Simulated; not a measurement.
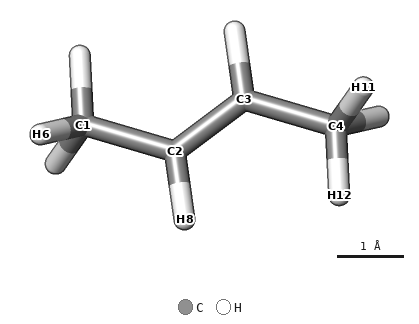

*The structure as given in the input (stick view, seen at a tilt; atoms are numbered from 1 in the order of the input).*

Single-point calculation, with input and output: C₄H₈ (charge +1)

- system: C₄H₈ (trans-2-butene), charge +1, multiplicity 2
- method: HF/STO-3G, UHF

The geometry is that of the parent species in another charge or spin state. The geometry comes from this level: PBE0-D4/def2-TZVP.

Input
```yaml
crystal:
  periodic: [false, false, false]
  atoms:
    - {symbol: C, position_ang: [-1.357520, 1.360870, 0.322360]}
    - {symbol: C, position_ang: [-0.620850, 0.069370, 0.223920]}
    - {symbol: C, position_ang: [0.620880, -0.069360, -0.223820]}
    - {symbol: C, position_ang: [1.357530, -1.360880, -0.322360]}
    - {symbol: H, position_ang: [-2.274070, 1.341310, -0.276210]}
    - {symbol: H, position_ang: [-1.662430, 1.566040, 1.353690]}
    - {symbol: H, position_ang: [-0.744560, 2.196050, -0.022790]}
    - {symbol: H, position_ang: [-1.157810, -0.821560, 0.548900]}
    - {symbol: H, position_ang: [1.157790, 0.821580, -0.548900]}
    - {symbol: H, position_ang: [1.661520, -1.566400, -1.353890]}
    - {symbol: H, position_ang: [2.274590, -1.341100, 0.275400]}
    - {symbol: H, position_ang: [0.744910, -2.195930, 0.023680]}
basis:
  gaussian: {orbitals: STO-3G}
total_charge: 1
magnetization: {spin_polarized: true, initial_magnetization: 1}
hamiltonian: {xc: hf}
```

Launched with:
```bash
dft run job.yaml --threads 1 --pin off --max-ram 3480MiB --events-out events.jsonl --progress --plain --runs-dir runs
```

What the program printed
```
Functional definition: HF
  name "HF"
  exchange = exact_x
  correlation = 0
386 factors; integrals over basis functions are off by at most 4.8e-5 eV
mean field evaluation 1: about -4189.3212 eV, gradient 1.0e1 eV
mean field evaluation 2: about -4189.4954 eV, gradient 1.0e1 eV
mean field evaluation 4: about -4190.4394 eV, gradient 1.0e0 eV
mean field evaluation 8: about -4190.4588 eV, gradient 1.1e-2 eV
mean field -4190.45884658 eV, -153.9965222168 hartree, gradient 3.8e-5 eV, S^2 0.754957; 0 other end points of the search recorded, 0 dependent functions left out
reference -4190.45884658 eV, -153.9965222168 hartree; 16, 15 occupied and 12, 13 virtual orbitals, 386 factors
Total energy: -4190.45884658 eV, -153.9965222168 hartree
```

Summary

```csv
quantity,value
outcome,converged
total energy,−153.996522 hartree
basis functions,28
⟨S²⟩,0.755
SCF solution under orbital rotations,stable
hardware,"1 thread of Arm Neoverse V2, 24 GiB of memory available, shared host"
peak memory,0.095 GiB
```

Timing: the run behind this (12 atoms in its input) took 0.18 s of wall time on one thread of Arm Neoverse V2. The machine was shared, so the time is rough. The program was a development build.
